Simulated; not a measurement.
```
Ca Ta O
1.0
     4.63061    0.00000    0.00000
     0.00000    4.63061    0.00000
     0.00000    0.00000    5.03162
Ca Ta O
2 1 2
Cartesian
  0.0000 2.3153 2.5158
  2.3153 0.0000 2.5158
  2.3153 2.3153 0.0000
  0.0000 0.0000 1.7435
  0.0000 0.0000 3.2881
```

Space group P4/mmm; a structure generated by program, which may or may not match a known phase; spin-polarised.

All numbers below come from DFT PBE, scalar-relativistic, plane waves, PAW.

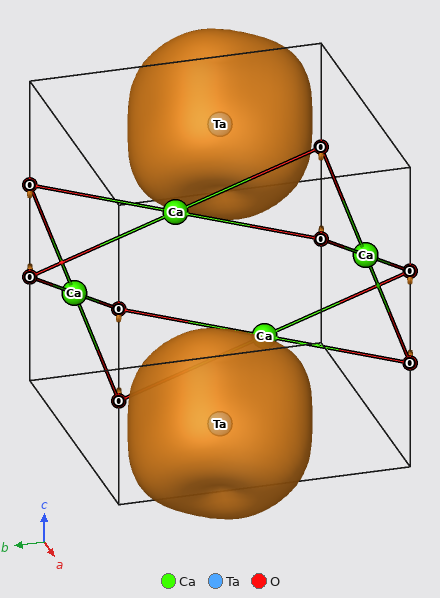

Ca$_{2}$TaO$_{2}$. Isosurface of the spin density (up minus down) at +0.08 e/Å³ (orange), seen at an oblique angle. Sticks mark near contacts.

In a PAW calculation such maps are meaningful between the atoms, not at the nuclei.

Q: Where is the spin, and how is it ordered?

A: The largest spin moments sit on Ta: +2.6 μB in one cell of 5 atoms, with smaller moments on other sites: Ca (up to +0.07 μB): parallel main moments, as they must be, since the calculation's own cell holds one magnetic site. The cell of the calculation (5 atoms) carries 4.1 μB of net spin moment.

The PBE cell relaxation behind this (5 atoms in its input) needed 6.4 min of wall time on one thread of Intel Xeon at 2.5 GHz (Skylake/Cascade Lake), with a peak memory of 0.65 GiB. The host was shared with other jobs. The program was a development build.
